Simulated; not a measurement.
CO: geometry relaxation

- system: CO
- method: RKS PBE0-D4/def2-SVPD

Figures and captions count atoms from 1; the log counts them from 0 in places.

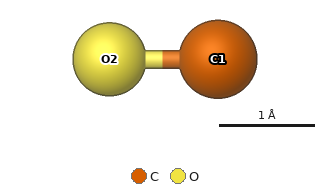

**Figure 1.** The structure as given in the input (ball-and-stick view, seen on its broad side; atoms are numbered from 1 in the order of the input).

### Input
```yaml
crystal:
  periodic: [false, false, false]
  atoms:
    - { symbol: C, position_ang: [0.0, 0.0, 0.189082] }
    - { symbol: O, position_ang: [0.0, 0.0, 1.330918] }
basis:
  gaussian: { orbitals: def2-SVPD }
hamiltonian:
  xc: pbe0
  dispersion: d4
output:
  forces: true
relax:
  f_tol: 0.003
  max_steps: 120
```

Hardware: 1 thread of Arm Neoverse V1, 24 GiB of memory available, shared host.

Run as:
```bash
dft run input.yaml --threads 1 --pin off --max-ram 2560MiB --backend cpu --events-out ev --progress --plain --runs-dir out
```

### What the program printed
```
The last accepted step is kept in [file] (removed where the run ends without a failure and the disk answers)
Engine: dft, aarch64-unknown-linux-gnu
Functional definition: PBE0
  parameter a = 0.25
  parameter kappa = 0.804
  parameter beta = 0.06672455060314922
  exchange = (1 - a)*pbe_x(kappa = kappa, mu = beta*pi^2/3) + a*exact_x
  correlation = pbe_c(beta = beta)
354 factors; their error is unknown
mean field evaluation 1: about -3076.0001 eV, gradient 3.1e1 eV
mean field evaluation 2: about -3070.1545 eV, gradient 6.6e1 eV
mean field evaluation 4: about -3077.6586 eV, gradient 6.7e-1 eV
mean field evaluation 8: about -3077.6601 eV, gradient 8.4e-4 eV
mean field -3077.66009165 eV, -113.1019222551 hartree, gradient 7.8e-5 eV, S^2 0.000000; 0 other end points of the search recorded, 0 dependent functions left out
the calculation of the forces begins
reference -3077.66011657 eV, -113.1019231710 hartree; 7, 7 occupied and 36, 36 virtual orbitals, 354 factors
relax step   1: F+E_penalty+E_count = -3077.66868985 eV  Δ(F+E_penalty+E_count) = +0.000e0 eV  max|allowed force component| = 1.633e0 eV/Å  Δτ_max = 0.0000 Å  (21 SCF iters, accepted)
these checks for a lower state are left out or cut short: starts, cluster_reference, orbital_swaps, neighbouring_geometries, increment
354 factors; their error is unknown
mean field evaluation 16: about -3077.6711 eV, gradient 2.4e-5 eV
mean field -3077.67105911 eV, -113.1023253021 hartree, gradient 2.0e-5 eV, S^2 0.000000; 0 other end points of the search recorded, 0 dependent functions left out
the calculation of the forces begins
reference -3077.67108398 eV, -113.1023262159 hartree; 7, 7 occupied and 36, 36 virtual orbitals, 354 factors
relax step   2: F+E_penalty+E_count = -3077.67965836 eV  Δ(F+E_penalty+E_count) = -1.097e-2 eV  max|allowed force component| = 5.955e-2 eV/Å  Δτ_max = 0.0069 Å  (26 SCF iters, accepted)
these checks for a lower state are left out or cut short: starts, cluster_reference, orbital_swaps, neighbouring_geometries, increment
354 factors; their error is unknown
mean field -3077.67107283 eV, -113.1023258061 hartree, gradient 4.3e-5 eV, S^2 0.000000; 0 other end points of the search recorded, 0 dependent functions left out
the calculation of the forces begins
reference -3077.67109770 eV, -113.1023267200 hartree; 7, 7 occupied and 36, 36 virtual orbitals, 354 factors
relax step   3: F+E_penalty+E_count = -3077.67967204 eV  Δ(F+E_penalty+E_count) = -1.368e-5 eV  max|allowed force component| = 1.873e-3 eV/Å  Δτ_max = 0.0002 Å  (17 SCF iters, accepted)
354 factors; their error is unknown
mean field evaluation 32: about -3077.6706 eV, gradient 8.9e-2 eV
```

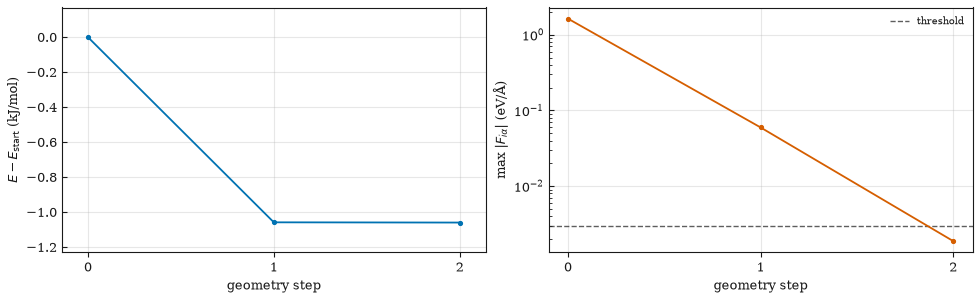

**Figure 2.** Progress of the relaxation, step by step (the first geometry is step 0 here and step 1 in the log). The largest moves after the best rigid fit, 0.007 Å, are those of C1 and O2. Largest moves by element: O 0.007 Å, C 0.007 Å. Distances before and after: C1–O2 1.142 → 1.129 Å. After 2 geometry steps the energy has fallen by 1.06 kJ/mol. Largest force component: 1.6 eV/Å at the start, 0.0019 eV/Å at the end. (Atoms are counted from 1 in the order of the input.)

```
mean field -3077.67107283 eV, -113.1023258061 hartree, gradient 4.3e-5 eV, S^2 0.000000; 1 other end points of the search recorded, 0 dependent functions left out
the calculation of the forces begins
reference -3077.67109770 eV, -113.1023267200 hartree; 7, 7 occupied and 36, 36 virtual orbitals, 354 factors
Total energy: -3077.67969691 eV, -113.1026427352 hartree
Atom 0 at     0.000000    -0.000000     0.195695 Å, force    -0.000000     0.000000     0.001873 eV/Å
Atom 1 at    -0.000000     0.000000     1.324305 Å, force     0.000000    -0.000000    -0.001873 eV/Å
Dipole moment:    -0.000000    -0.000000     0.026296 e Å
```

### Trajectory as extended XYZ (Å, eV, eV/Å), 3 frames, from step=1 to step=3
```
2
Properties=species:S:1:pos:R:3:forces:R:3 step=1 energy=-3077.66869
C     0.0000    0.0000    0.1891    0.0000   0.0000   1.6334
O     0.0000    0.0000    1.3309    0.0000   0.0000  -1.6334
2
Properties=species:S:1:pos:R:3:forces:R:3 step=2 energy=-3077.67966
C     0.0000    0.0000    0.1959    0.0000   0.0000  -0.0596
O     0.0000    0.0000    1.3241    0.0000   0.0000   0.0596
2
Properties=species:S:1:pos:R:3:forces:R:3 step=3 energy=-3077.67967
C     0.0000    0.0000    0.1957    0.0000   0.0000   0.0019
O     0.0000    0.0000    1.3243    0.0000   0.0000  -0.0019
```

### Key numbers

| quantity | value |
| --- | --- |
| outcome | converged |
| total energy | −3077.6797 eV |
| mean-field energy | −3077.6711 eV |
| largest force (length of the vector) at the end | 0.002 eV/Å |
| wall time | 1.3 s |
| peak memory | 0.083 GiB |
